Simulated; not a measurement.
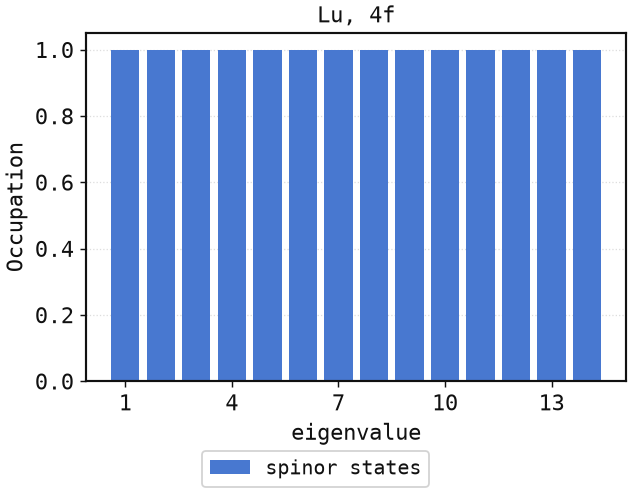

The picture comes from a calculation with the program.

Eigenvalues of the local occupation matrix of the f shell (Löwdin-orthogonalised atomic projectors).

This input was run:

```
crystal:
  lattice:
    - [3.4964528122, 0.0, 0.0]
    - [-1.7482264061, 3.0280169585, 0.0]
    - [0.0, 0.0, 5.4493936135]
  atoms:
    - { symbol: Lu, position: [0.3333333333, 0.6666666667, 0.75] }
    - { symbol: Lu, position: [0.6666666667, 0.3333333333, 0.25] }
basis:
  ecutwfc: 600
  ecutrho_ratio: 5
kpoints:
  mp_grid: { grid: [14, 14, 8] }
  band_path:
    path:
      - [[0.0, 0.0, 0.0], [0.5, 0.0, 0.0], [0.33333333, 0.33333333, 0.0], [0.0, 0.0, 0.0], [0.0, 0.0, 0.5], [0.5, 0.0, 0.5], [0.33333333, 0.33333333, 0.5], [0.0, 0.0, 0.5]]
      - [[0.5, 0.0, 0.5], [0.5, 0.0, 0.0]]
      - [[0.33333333, 0.33333333, 0.5], [0.33333333, 0.33333333, 0.0]]
    npoints: 10
hamiltonian:
  xc: pbe
scf:
  occupations: { method: gaussian, width: 0.05 }
  n_extra_bands: 34
output:
  forces: true
  stress: true
  eigenvalues: true
  populations: true
  hubbard: { sites: [{ species: Lu, l: f }] }
  dos: { projected: true, de: 0.02, nscf_kmesh: { grid: [21, 21, 12] } }
  bader: false
magnetization:
  noncollinear: true
  spin_orbit: true
checkpoint:
  read: start.run
  write: ck
  compress: false
  write_wavefunctions: false
  write_every: 100000
```

**How many states of the shell are filled, counting eigenvalues over 0.6?**

Counting eigenvalues over 0.6 as filled, Lu has 14 filled f states (f¹⁴); the eigenvalues sum to 14.0.

A run of the calculation behind this (2 atoms in its input, 2 SCF iterations) took 5 min (wall time) on 4 threads (processor not recorded). The program was a development build.
